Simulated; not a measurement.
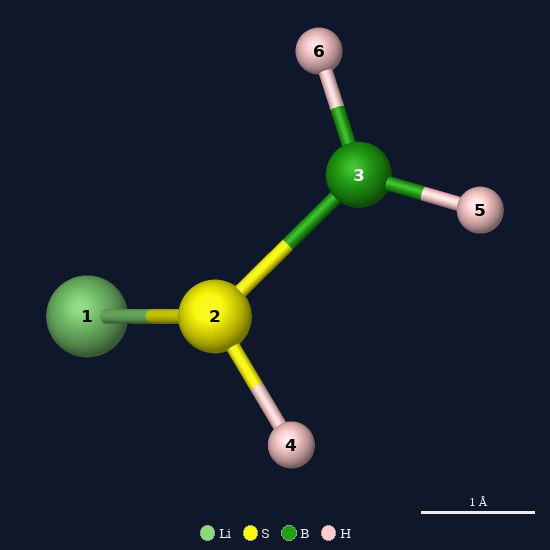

The view is orthographic, and the bar gives the scale. The species has charge +1 and is a spin singlet. Computed geometry: PBE0-D4/def2-TZVP optimisation. No frequency run is at hand to confirm it as a minimum.

Give an XYZ file in the frame of the picture: x to the right, y up, z towards the viewer, origin at the mean of the atomic positions.

```xyz
6
BH3LiS
Li  -1.82  -0.57  -1.86
S   -0.68  -0.57   0.22
B    0.59   0.69   0.37
H   -0.01  -1.71   0.43
H    1.67   0.37   0.74
H    0.24   1.79   0.10
```

Timing: the PBE0-D4/def2-TZVP relaxation behind this (6 atoms in its input) took 8 s (wall time) on 2 threads of AMD EPYC 9R45. The host was shared, so the time is rough. The program was a development build.
